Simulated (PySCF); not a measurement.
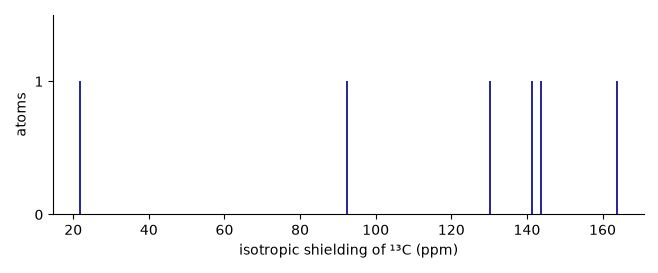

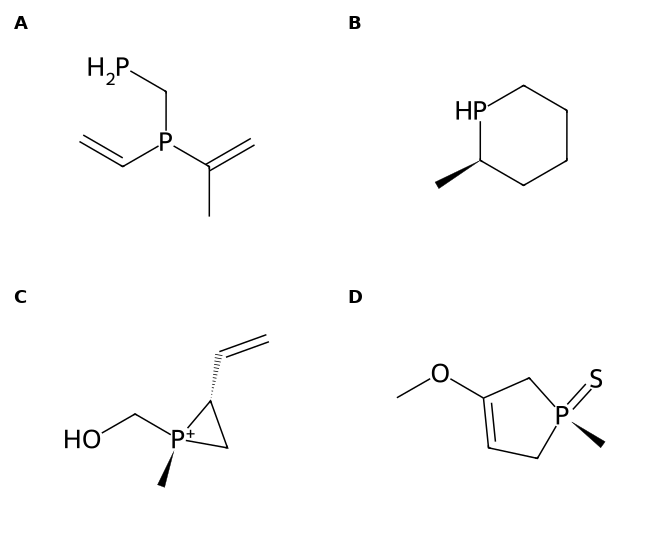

The sticks are computed shieldings of one of the molecules, for one fixed geometry (GFN2-xTB) with near-equal lines merged to their mean. Low shielding means a high chemical shift. Method: GIAO PBE0/pcSseg-1 NMR shielding, non-relativistic, gas phase (PySCF 2.14.0).

### Which molecule gives this pattern?

D, `COC1=CC[P@@](C)(=S)C1`. Its 6 C atoms give lines at 21.8, 92.4, 130.3, 141.4, 143.6, 163.8 ppm.

The geometry is semi-empirical. Around P such bond lengths and angles can be off by a tenth of an ångström or more and by several degrees, and values that hang on the shape move with them.

Timing: 4 timed runs behind this (PBE0/pcSseg-1 NMR shielding; inputs of 20 atoms) needed 78 s to 2 min of wall time each, on one thread (processor not recorded).
